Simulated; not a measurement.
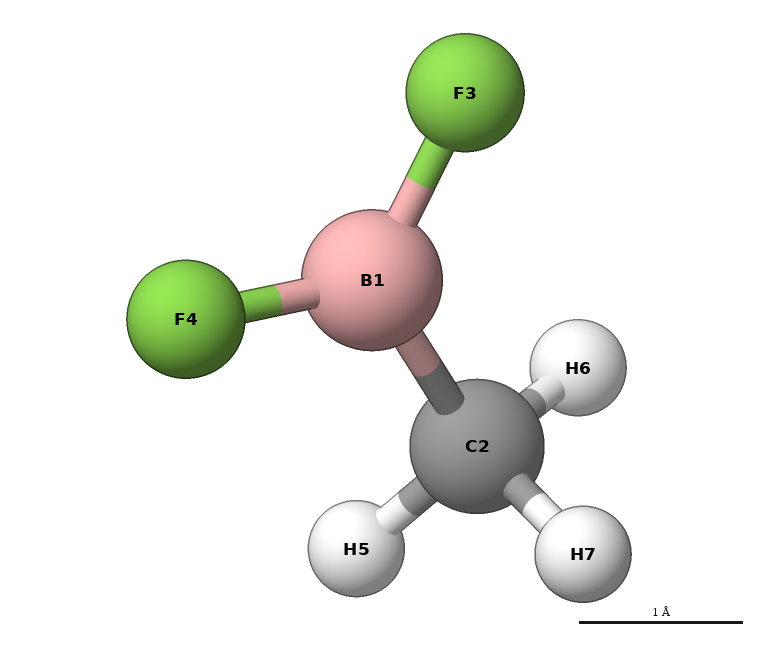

Orthographic view with a scale bar. Computed geometry: PBE0-D4/def2-TZVP optimisation.

Write Cartesian coordinates in Å in the frame of the picture: x to the right, y up, z towards the viewer, origin at the mean of the atomic positions.

```xyz
7
CH3BF2
B   -0.36   0.57   0.52
C    0.28  -0.45  -0.45
F    0.21   1.73   0.81
F   -1.51   0.33   1.14
H   -0.46  -1.08  -0.94
H    0.91   0.03  -1.20
H    0.94  -1.12   0.13
```

The PBE0-D4/def2-TZVP relaxation behind this (7 atoms in its input) took 14 s (wall time) on 4 threads of Arm Neoverse N1. The host was shared, so the time is rough. The program was a development build.
